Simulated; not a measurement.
## Si$_{2}$H$_{3}$SBrO: molecular dynamics (part 1 of 3)

- system: Si$_{2}$H$_{3}$SBrO
- method: RKS B3LYP-D4/def2-SVP

It belongs to a series of runs on one base structure; here: dynamics from the highest image of the converged band. Figures and captions count atoms from 1; the log counts them from 0 in places.

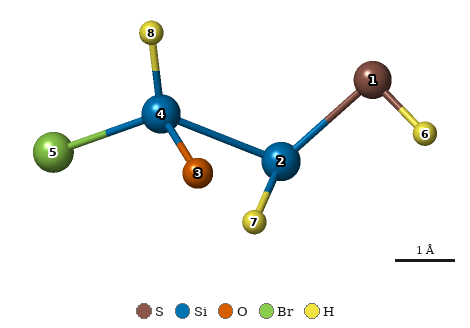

Fig. 1: The input geometry (ball-and-stick view, seen at a tilt; atoms are numbered from 1 in the order of the input). Bond lengths as drawn: Br–Si 2.23 Å, H–S 1.36 Å, H–Si 1.48 to 1.60 Å, O–Si 1.65 Å, Si–Si 2.31 Å and S–Si 2.15 Å.

## Input file
```yaml
crystal:
  periodic: [false, false, false]
  atoms:
    - { symbol: S, position_ang: [-1.920202, -0.693623, 1.463482] }
    - { symbol: Si, position_ang: [-0.964177, 0.554612, -0.003842] }
    - { symbol: O, position_ang: [1.304762, 0.584587, 0.272593] }
    - { symbol: Si, position_ang: [0.889393, -0.472192, -0.922799] }
    - { symbol: Br, position_ang: [1.545985, 0.019832, -2.996052] }
    - { symbol: H, position_ang: [-2.197609, 0.306773, 2.335435] }
    - { symbol: H, position_ang: [0.224951, 1.528676, 0.427601] }
    - { symbol: H, position_ang: [1.208997, -1.885664, -0.632219] }
basis:
  gaussian: { orbitals: def2-SVP }
hamiltonian:
  xc: b3lyp
  dispersion: d4
md:
  timestep: 0.5
  n_steps: 200
  ensemble: nve
  temperature: 100.0
  initial_velocities: maxwell_boltzmann
  seed: 9412
```

Command:
```bash
dft run input.yaml --threads 2 --pin off --max-ram 3072MiB --backend cpu --events-out ev --progress --plain --runs-dir out
```

## Log
```
Engine: dft, x86_64-unknown-linux-gnu
Functional definition: B3LYP
  parameter a0 = 0.2
  parameter ax = 0.72
  parameter ac = 0.81
  exchange = (1 - a0 - ax)*slater_x + ax*b88_x + a0*exact_x
  correlation = (1 - ac)*vwn_rpa_c + ac*lyp_c
1152 factors; integrals over basis functions are off by at most 5.1e-4 eV
mean field evaluation 1: about -98708.8810 eV, gradient 6.0e1 eV
mean field evaluation 2: about -98590.9604 eV, gradient 2.0e2 eV
mean field evaluation 4: about -98716.2101 eV, gradient 1.3e1 eV
mean field evaluation 8: about -98716.7700 eV, gradient 1.3e-1 eV
mean field evaluation 16: about -98716.7743 eV, gradient 4.2e-5 eV
mean field -98716.77430915 eV, -3627.7745432284 hartree, gradient 4.2e-5 eV, S^2 0.000000; 0 other end points of the search recorded, 0 dependent functions left out
the calculation of the forces begins
reference -98716.77457596 eV, -3627.7745530335 hartree; 45, 45 occupied and 70, 70 virtual orbitals, 1152 factors
md step     0: t =     0.00 fs  T =   100.0 K  F+E_penalty+E_count = -98717.25048283 eV  E_kin = 0.077556 eV  conserved = -98717.17292683 eV  (29 SCF iters)
these checks for a lower state are left out or cut short: starts, cluster_reference, orbital_swaps, neighbouring_geometries, increment
1152 factors; integrals over basis functions are off by at most 5.2e-4 eV
mean field -98716.77387880 eV, -3627.7745274133 hartree, gradient 1.1e-5 eV, S^2 0.000000; 0 other end points of the search recorded, 0 dependent functions left out
the calculation of the forces begins
reference -98716.77414561 eV, -3627.7745372186 hartree; 45, 45 occupied and 70, 70 virtual orbitals, 1152 factors
md step     1: t =     0.50 fs  T =    99.4 K  F+E_penalty+E_count = -98717.25000915 eV  E_kin = 0.077089 eV  conserved = -98717.17292058 eV  (27 SCF iters)
[... from here on the SCF iterations and repeated set-up lines of each step are left out, up to the last step ...]
md step     2: t =     1.00 fs  T =    97.8 K  F+E_penalty+E_count = -98717.24874514 eV  E_kin = 0.075840 eV  conserved = -98717.17290522 eV  (27 SCF iters)
md step     3: t =     1.50 fs  T =    95.5 K  F+E_penalty+E_count = -98717.24693088 eV  E_kin = 0.074047 eV  conserved = -98717.17288419 eV  (26 SCF iters)
md step     4: t =     2.00 fs  T =    92.9 K  F+E_penalty+E_count = -98717.24489763 eV  E_kin = 0.072036 eV  conserved = -98717.17286174 eV  (26 SCF iters)
md step     5: t =     2.50 fs  T =    90.5 K  F+E_penalty+E_count = -98717.24300203 eV  E_kin = 0.070160 eV  conserved = -98717.17284160 eV  (26 SCF iters)
md step     6: t =     3.00 fs  T =    88.6 K  F+E_penalty+E_count = -98717.24156368 eV  E_kin = 0.068737 eV  conserved = -98717.17282682 eV  (26 SCF iters)
md step     7: t =     3.50 fs  T =    87.7 K  F+E_penalty+E_count = -98717.24081599 eV  E_kin = 0.067997 eV  conserved = -98717.17281940 eV  (26 SCF iters)
md step     8: t =     4.00 fs  T =    87.8 K  F+E_penalty+E_count = -98717.24087785 eV  E_kin = 0.068059 eV  conserved = -98717.17281931 eV  (26 SCF iters)
md step     9: t =     4.50 fs  T =    88.9 K  F+E_penalty+E_count = -98717.24175260 eV  E_kin = 0.068928 eV  conserved = -98717.17282490 eV  (26 SCF iters)
md step    10: t =     5.00 fs  T =    90.9 K  F+E_penalty+E_count = -98717.24335322 eV  E_kin = 0.070520 eV  conserved = -98717.17283328 eV  (27 SCF iters)
md step    11: t =     5.50 fs  T =    93.8 K  F+E_penalty+E_count = -98717.24555056 eV  E_kin = 0.072710 eV  conserved = -98717.17284043 eV  (27 SCF iters)
md step    12: t =     6.00 fs  T =    97.2 K  F+E_penalty+E_count = -98717.24823831 eV  E_kin = 0.075396 eV  conserved = -98717.17284185 eV  (26 SCF iters)
md step    13: t =     6.50 fs  T =   101.3 K  F+E_penalty+E_count = -98717.25140381 eV  E_kin = 0.078570 eV  conserved = -98717.17283358 eV  (27 SCF iters)
md step    14: t =     7.00 fs  T =   106.2 K  F+E_penalty+E_count = -98717.25519065 eV  E_kin = 0.082377 eV  conserved = -98717.17281335 eV  (27 SCF iters)
md step    15: t =     7.50 fs  T =   112.4 K  F+E_penalty+E_count = -98717.25993698 eV  E_kin = 0.087157 eV  conserved = -98717.17277996 eV  (27 SCF iters)
md step    16: t =     8.00 fs  T =   120.5 K  F+E_penalty+E_count = -98717.26618373 eV  E_kin = 0.093447 eV  conserved = -98717.17273679 eV  (27 SCF iters)
md step    17: t =     8.50 fs  T =   131.5 K  F+E_penalty+E_count = -98717.27463686 eV  E_kin = 0.101949 eV  conserved = -98717.17268789 eV  (29 SCF iters)
md step    18: t =     9.00 fs  T =   146.3 K  F+E_penalty+E_count = -98717.28610094 eV  E_kin = 0.113462 eV  conserved = -98717.17263845 eV  (29 SCF iters)
md step    19: t =     9.50 fs  T =   166.1 K  F+E_penalty+E_count = -98717.30139387 eV  E_kin = 0.128799 eV  conserved = -98717.17259447 eV  (28 SCF iters)
md step    20: t =    10.00 fs  T =   191.7 K  F+E_penalty+E_count = -98717.32126218 eV  E_kin = 0.148702 eV  conserved = -98717.17256016 eV  (28 SCF iters)
md step    21: t =    10.50 fs  T =   224.1 K  F+E_penalty+E_count = -98717.34631983 eV  E_kin = 0.173782 eV  conserved = -98717.17253738 eV  (30 SCF iters)
md step    22: t =    11.00 fs  T =   263.7 K  F+E_penalty+E_count = -98717.37701989 eV  E_kin = 0.204494 eV  conserved = -98717.17252588 eV  (29 SCF iters)
md step    23: t =    11.50 fs  T =   310.9 K  F+E_penalty+E_count = -98717.41365691 eV  E_kin = 0.241133 eV  conserved = -98717.17252438 eV  (29 SCF iters)
md step    24: t =    12.00 fs  T =   366.0 K  F+E_penalty+E_count = -98717.45638720 eV  E_kin = 0.283855 eV  conserved = -98717.17253263 eV  (29 SCF iters, 3 dispersion substeps)
md step    25: t =    12.50 fs  T =   429.0 K  F+E_penalty+E_count = -98717.50524635 eV  E_kin = 0.332697 eV  conserved = -98717.17254976 eV  (29 SCF iters, 3 dispersion substeps)
md step    26: t =    13.00 fs  T =   499.7 K  F+E_penalty+E_count = -98717.56015779 eV  E_kin = 0.387581 eV  conserved = -98717.17257643 eV  (29 SCF iters, 3 dispersion substeps)
md step    27: t =    13.50 fs  T =   578.0 K  F+E_penalty+E_count = -98717.62091974 eV  E_kin = 0.448306 eV  conserved = -98717.17261417 eV  (29 SCF iters, 3 dispersion substeps)
md step    28: t =    14.00 fs  T =   663.4 K  F+E_penalty+E_count = -98717.68717349 eV  E_kin = 0.514506 eV  conserved = -98717.17266797 eV  (29 SCF iters, 3 dispersion substeps)
md step    29: t =    14.50 fs  T =   755.1 K  F+E_penalty+E_count = -98717.75834665 eV  E_kin = 0.585606 eV  conserved = -98717.17274016 eV  (29 SCF iters, 3 dispersion substeps)
md step    30: t =    15.00 fs  T =   852.0 K  F+E_penalty+E_count = -98717.83360653 eV  E_kin = 0.660773 eV  conserved = -98717.17283305 eV  (27 SCF iters, 3 dispersion substeps)
md step    31: t =    15.50 fs  T =   952.7 K  F+E_penalty+E_count = -98717.91182335 eV  E_kin = 0.738875 eV  conserved = -98717.17294815 eV  (27 SCF iters, 3 dispersion substeps)
md step    32: t =    16.00 fs  T =  1055.3 K  F+E_penalty+E_count = -98717.99155376 eV  E_kin = 0.818469 eV  conserved = -98717.17308441 eV  (27 SCF iters, 3 dispersion substeps)
md step    33: t =    16.50 fs  T =  1157.6 K  F+E_penalty+E_count = -98718.07106193 eV  E_kin = 0.897824 eV  conserved = -98717.17323765 eV  (27 SCF iters, 3 dispersion substeps)
md step    34: t =    17.00 fs  T =  1257.1 K  F+E_penalty+E_count = -98718.14839010 eV  E_kin = 0.974990 eV  conserved = -98717.17340048 eV  (28 SCF iters, 3 dispersion substeps)
md step    35: t =    17.50 fs  T =  1351.2 K  F+E_penalty+E_count = -98718.22147924 eV  E_kin = 1.047919 eV  conserved = -98717.17356057 eV  (27 SCF iters, 3 dispersion substeps)
md step    36: t =    18.00 fs  T =  1437.2 K  F+E_penalty+E_count = -98718.28833504 eV  E_kin = 1.114628 eV  conserved = -98717.17370754 eV  (27 SCF iters, 3 dispersion substeps)
md step    37: t =    18.50 fs  T =  1512.9 K  F+E_penalty+E_count = -98718.34719470 eV  E_kin = 1.173365 eV  conserved = -98717.17382976 eV  (27 SCF iters, 3 dispersion substeps)
md step    38: t =    19.00 fs  T =  1576.6 K  F+E_penalty+E_count = -98718.39669061 eV  E_kin = 1.222773 eV  conserved = -98717.17391774 eV  (27 SCF iters, 3 dispersion substeps)
md step    39: t =    19.50 fs  T =  1627.2 K  F+E_penalty+E_count = -98718.43597448 eV  E_kin = 1.262007 eV  conserved = -98717.17396793 eV  (27 SCF iters, 3 dispersion substeps)
md step    40: t =    20.00 fs  T =  1664.3 K  F+E_penalty+E_count = -98718.46476706 eV  E_kin = 1.290787 eV  conserved = -98717.17397995 eV  (27 SCF iters, 3 dispersion substeps)
md step    41: t =    20.50 fs  T =  1688.3 K  F+E_penalty+E_count = -98718.48334279 eV  E_kin = 1.309385 eV  conserved = -98717.17395794 eV  (27 SCF iters, 3 dispersion substeps)
md step    42: t =    21.00 fs  T =  1700.1 K  F+E_penalty+E_count = -98718.49245055 eV  E_kin = 1.318540 eV  conserved = -98717.17391044 eV  (27 SCF iters, 3 dispersion substeps)
md step    43: t =    21.50 fs  T =  1701.1 K  F+E_penalty+E_count = -98718.49318062 eV  E_kin = 1.319334 eV  conserved = -98717.17384649 eV  (28 SCF iters, 3 dispersion substeps)
md step    44: t =    22.00 fs  T =  1693.0 K  F+E_penalty+E_count = -98718.48681690 eV  E_kin = 1.313042 eV  conserved = -98717.17377443 eV  (27 SCF iters, 3 dispersion substeps)
md step    45: t =    22.50 fs  T =  1677.5 K  F+E_penalty+E_count = -98718.47470366 eV  E_kin = 1.301002 eV  conserved = -98717.17370190 eV  (27 SCF iters, 3 dispersion substeps)
md step    46: t =    23.00 fs  T =  1656.2 K  F+E_penalty+E_count = -98718.45814103 eV  E_kin = 1.284509 eV  conserved = -98717.17363246 eV  (31 SCF iters, 3 dispersion substeps)
md step    47: t =    23.50 fs  T =  1630.8 K  F+E_penalty+E_count = -98718.43832780 eV  E_kin = 1.264761 eV  conserved = -98717.17356726 eV  (31 SCF iters, 3 dispersion substeps)
md step    48: t =    24.00 fs  T =  1602.5 K  F+E_penalty+E_count = -98718.41634516 eV  E_kin = 1.242838 eV  conserved = -98717.17350669 eV  (31 SCF iters, 3 dispersion substeps)
md step    49: t =    24.50 fs  T =  1572.7 K  F+E_penalty+E_count = -98718.39316207 eV  E_kin = 1.219712 eV  conserved = -98717.17344990 eV  (31 SCF iters, 3 dispersion substeps)
md step    50: t =    25.00 fs  T =  1542.4 K  F+E_penalty+E_count = -98718.36964506 eV  E_kin = 1.196248 eV  conserved = -98717.17339748 eV  (31 SCF iters, 3 dispersion substeps)
md step    51: t =    25.50 fs  T =  1512.7 K  F+E_penalty+E_count = -98718.34655514 eV  E_kin = 1.173205 eV  conserved = -98717.17335059 eV  (31 SCF iters, 3 dispersion substeps)
md step    52: t =    26.00 fs  T =  1484.4 K  F+E_penalty+E_count = -98718.32453098 eV  E_kin = 1.151219 eV  conserved = -98717.17331243 eV  (31 SCF iters, 3 dispersion substeps)
md step    53: t =    26.50 fs  T =  1458.0 K  F+E_penalty+E_count = -98718.30405202 eV  E_kin = 1.130766 eV  conserved = -98717.17328575 eV  (31 SCF iters, 3 dispersion substeps)
md step    54: t =    27.00 fs  T =  1434.0 K  F+E_penalty+E_count = -98718.28540123 eV  E_kin = 1.112129 eV  conserved = -98717.17327233 eV  (31 SCF iters, 3 dispersion substeps)
md step    55: t =    27.50 fs  T =  1412.4 K  F+E_penalty+E_count = -98718.26864090 eV  E_kin = 1.095367 eV  conserved = -98717.17327369 eV  (31 SCF iters, 3 dispersion substeps)
md step    56: t =    28.00 fs  T =  1392.9 K  F+E_penalty+E_count = -98718.25360064 eV  E_kin = 1.080311 eV  conserved = -98717.17328943 eV  (31 SCF iters, 3 dispersion substeps)
md step    57: t =    28.50 fs  T =  1375.2 K  F+E_penalty+E_count = -98718.23988164 eV  E_kin = 1.066563 eV  conserved = -98717.17331820 eV  (31 SCF iters, 3 dispersion substeps)
md step    58: t =    29.00 fs  T =  1358.4 K  F+E_penalty+E_count = -98718.22687337 eV  E_kin = 1.053518 eV  conserved = -98717.17335579 eV  (32 SCF iters, 3 dispersion substeps)
md step    59: t =    29.50 fs  T =  1341.5 K  F+E_penalty+E_count = -98718.21379364 eV  E_kin = 1.040397 eV  conserved = -98717.17339694 eV  (32 SCF iters, 3 dispersion substeps)
md step    60: t =    30.00 fs  T =  1323.3 K  F+E_penalty+E_count = -98718.19975795 eV  E_kin = 1.026324 eV  conserved = -98717.17343399 eV  (32 SCF iters, 3 dispersion substeps)
md step    61: t =    30.50 fs  T =  1302.9 K  F+E_penalty+E_count = -98718.18389754 eV  E_kin = 1.010441 eV  conserved = -98717.17345677 eV  (32 SCF iters, 3 dispersion substeps)
md step    62: t =    31.00 fs  T =  1279.2 K  F+E_penalty+E_count = -98718.16552574 eV  E_kin = 0.992072 eV  conserved = -98717.17345399 eV  (28 SCF iters, 3 dispersion substeps)
md step    63: t =    31.50 fs  T =  1251.9 K  F+E_penalty+E_count = -98718.14433158 eV  E_kin = 0.970916 eV  conserved = -98717.17341527 eV  (32 SCF iters, 3 dispersion substeps)
md step    64: t =    32.00 fs  T =  1221.4 K  F+E_penalty+E_count = -98718.12056289 eV  E_kin = 0.947231 eV  conserved = -98717.17333214 eV  (32 SCF iters, 3 dispersion substeps)
md step    65: t =    32.50 fs  T =  1188.8 K  F+E_penalty+E_count = -98718.09515790 eV  E_kin = 0.921954 eV  conserved = -98717.17320404 eV  (32 SCF iters, 3 dispersion substeps)
md step    66: t =    33.00 fs  T =  1156.2 K  F+E_penalty+E_count = -98718.06976744 eV  E_kin = 0.896727 eV  conserved = -98717.17304059 eV  (32 SCF iters, 3 dispersion substeps)
md step    67: t =    33.50 fs  T =  1126.6 K  F+E_penalty+E_count = -98718.04662981 eV  E_kin = 0.873770 eV  conserved = -98717.17285965 eV  (33 SCF iters, 3 dispersion substeps)
md step    68: t =    34.00 fs  T =  1103.2 K  F+E_penalty+E_count = -98718.02829482 eV  E_kin = 0.855607 eV  conserved = -98717.17268780 eV  (33 SCF iters, 3 dispersion substeps)
md step    69: t =    34.50 fs  T =  1089.1 K  F+E_penalty+E_count = -98718.01722140 eV  E_kin = 0.844667 eV  conserved = -98717.17255442 eV  (32 SCF iters, 3 dispersion substeps)
md step    70: t =    35.00 fs  T =  1086.8 K  F+E_penalty+E_count = -98718.01533521 eV  E_kin = 0.842852 eV  conserved = -98717.17248329 eV  (32 SCF iters, 3 dispersion substeps)
md step    71: t =    35.50 fs  T =  1097.5 K  F+E_penalty+E_count = -98718.02366622 eV  E_kin = 0.851181 eV  conserved = -98717.17248571 eV  (32 SCF iters, 3 dispersion substeps)
md step    72: t =    36.00 fs  T =  1121.3 K  F+E_penalty+E_count = -98718.04217306 eV  E_kin = 0.869616 eV  conserved = -98717.17255703 eV  (32 SCF iters, 3 dispersion substeps)
md step    73: t =    36.50 fs  T =  1156.7 K  F+E_penalty+E_count = -98718.06980576 eV  E_kin = 0.897128 eV  conserved = -98717.17267762 eV  (32 SCF iters, 3 dispersion substeps)
md step    74: t =    37.00 fs  T =  1201.7 K  F+E_penalty+E_count = -98718.10478501 eV  E_kin = 0.931964 eV  conserved = -98717.17282102 eV  (32 SCF iters, 3 dispersion substeps)
md step    75: t =    37.50 fs  T =  1253.3 K  F+E_penalty+E_count = -98718.14499993 eV  E_kin = 0.972040 eV  conserved = -98717.17296036 eV  (32 SCF iters, 3 dispersion substeps)
md step    76: t =    38.00 fs  T =  1309.2 K  F+E_penalty+E_count = -98718.18840984 eV  E_kin = 1.015335 eV  conserved = -98717.17307435 eV  (32 SCF iters, 3 dispersion substeps)
md step    77: t =    38.50 fs  T =  1367.0 K  F+E_penalty+E_count = -98718.23335294 eV  E_kin = 1.060198 eV  conserved = -98717.17315475 eV  (32 SCF iters, 3 dispersion substeps)
md step    78: t =    39.00 fs  T =  1425.4 K  F+E_penalty+E_count = -98718.27869590 eV  E_kin = 1.105494 eV  conserved = -98717.17320170 eV  (32 SCF iters, 3 dispersion substeps)
md step    79: t =    39.50 fs  T =  1483.6 K  F+E_penalty+E_count = -98718.32383709 eV  E_kin = 1.150616 eV  conserved = -98717.17322084 eV  (32 SCF iters, 3 dispersion substeps)
md step    80: t =    40.00 fs  T =  1541.3 K  F+E_penalty+E_count = -98718.36860020 eV  E_kin = 1.195376 eV  conserved = -98717.17322393 eV  (28 SCF iters, 3 dispersion substeps)
md step    81: t =    40.50 fs  T =  1598.6 K  F+E_penalty+E_count = -98718.41306174 eV  E_kin = 1.239839 eV  conserved = -98717.17322277 eV  (32 SCF iters, 3 dispersion substeps)
md step    82: t =    41.00 fs  T =  1655.8 K  F+E_penalty+E_count = -98718.45737239 eV  E_kin = 1.284145 eV  conserved = -98717.17322740 eV  (32 SCF iters, 3 dispersion substeps)
md step    83: t =    41.50 fs  T =  1712.8 K  F+E_penalty+E_count = -98718.50160324 eV  E_kin = 1.328359 eV  conserved = -98717.17324446 eV  (32 SCF iters, 3 dispersion substeps)
md step    84: t =    42.00 fs  T =  1769.5 K  F+E_penalty+E_count = -98718.54563859 eV  E_kin = 1.372361 eV  conserved = -98717.17327742 eV  (31 SCF iters, 3 dispersion substeps)
md step    85: t =    42.50 fs  T =  1825.5 K  F+E_penalty+E_count = -98718.58911932 eV  E_kin = 1.415793 eV  conserved = -98717.17332678 eV  (31 SCF iters, 3 dispersion substeps)
md step    86: t =    43.00 fs  T =  1880.0 K  F+E_penalty+E_count = -98718.63143334 eV  E_kin = 1.458043 eV  conserved = -98717.17339072 eV  (31 SCF iters, 3 dispersion substeps)
md step    87: t =    43.50 fs  T =  1931.9 K  F+E_penalty+E_count = -98718.67174299 eV  E_kin = 1.498277 eV  conserved = -98717.17346630 eV  (31 SCF iters, 3 dispersion substeps)
md step    88: t =    44.00 fs  T =  1979.8 K  F+E_penalty+E_count = -98718.70903425 eV  E_kin = 1.535484 eV  conserved = -98717.17355034 eV  (31 SCF iters, 3 dispersion substeps)
md step    89: t =    44.50 fs  T =  2022.5 K  F+E_penalty+E_count = -98718.74217095 eV  E_kin = 1.568532 eV  conserved = -98717.17363860 eV  (31 SCF iters, 3 dispersion substeps)
md step    90: t =    45.00 fs  T =  2058.2 K  F+E_penalty+E_count = -98718.76994685 eV  E_kin = 1.596219 eV  conserved = -98717.17372736 eV  (31 SCF iters, 3 dispersion substeps)
md step    91: t =    45.50 fs  T =  2085.3 K  F+E_penalty+E_count = -98718.79112789 eV  E_kin = 1.617312 eV  conserved = -98717.17381556 eV  (27 SCF iters, 3 dispersion substeps)
md step    92: t =    46.00 fs  T =  2102.5 K  F+E_penalty+E_count = -98718.80448022 eV  E_kin = 1.630580 eV  conserved = -98717.17390064 eV  (27 SCF iters, 3 dispersion substeps)
md step    93: t =    46.50 fs  T =  2107.9 K  F+E_penalty+E_count = -98718.80880409 eV  E_kin = 1.634825 eV  conserved = -98717.17397928 eV  (27 SCF iters, 3 dispersion substeps)
md step    94: t =    47.00 fs  T =  2100.3 K  F+E_penalty+E_count = -98718.80298040 eV  E_kin = 1.628933 eV  conserved = -98717.17404756 eV  (27 SCF iters, 3 dispersion substeps)
md step    95: t =    47.50 fs  T =  2078.4 K  F+E_penalty+E_count = -98718.78604146 eV  E_kin = 1.611944 eV  conserved = -98717.17409740 eV  (27 SCF iters, 3 dispersion substeps)
md step    96: t =    48.00 fs  T =  2041.3 K  F+E_penalty+E_count = -98718.75728374 eV  E_kin = 1.583163 eV  conserved = -98717.17412033 eV  (27 SCF iters, 3 dispersion substeps)
md step    97: t =    48.50 fs  T =  1988.6 K  F+E_penalty+E_count = -98718.71640072 eV  E_kin = 1.542293 eV  conserved = -98717.17410782 eV  (27 SCF iters, 3 dispersion substeps)
md step    98: t =    49.00 fs  T =  1920.6 K  F+E_penalty+E_count = -98718.66361365 eV  E_kin = 1.489558 eV  conserved = -98717.17405559 eV  (27 SCF iters, 3 dispersion substeps)
md step    99: t =    49.50 fs  T =  1838.4 K  F+E_penalty+E_count = -98718.59975495 eV  E_kin = 1.425792 eV  conserved = -98717.17396259 eV  (27 SCF iters, 3 dispersion substeps)
md step   100: t =    50.00 fs  T =  1743.8 K  F+E_penalty+E_count = -98718.52628081 eV  E_kin = 1.352446 eV  conserved = -98717.17383479 eV  (29 SCF iters, 3 dispersion substeps)
md step   101: t =    50.50 fs  T =  1639.5 K  F+E_penalty+E_count = -98718.44518583 eV  E_kin = 1.271502 eV  conserved = -98717.17368345 eV  (27 SCF iters, 3 dispersion substeps)
md step   102: t =    51.00 fs  T =  1528.3 K  F+E_penalty+E_count = -98718.35883791 eV  E_kin = 1.185316 eV  conserved = -98717.17352186 eV  (27 SCF iters, 3 dispersion substeps)
md step   103: t =    51.50 fs  T =  1413.7 K  F+E_penalty+E_count = -98718.26977747 eV  E_kin = 1.096415 eV  conserved = -98717.17336214 eV  (27 SCF iters, 3 dispersion substeps)
```

The B3LYP-D4/def2-SVP dynamics run behind this (8 atoms in its input) took 9.4 min of wall time on 2 threads of Intel Xeon Platinum 8488C (Sapphire Rapids), with a peak memory of 0.31 GiB. The host was shared, and the program was a development build.
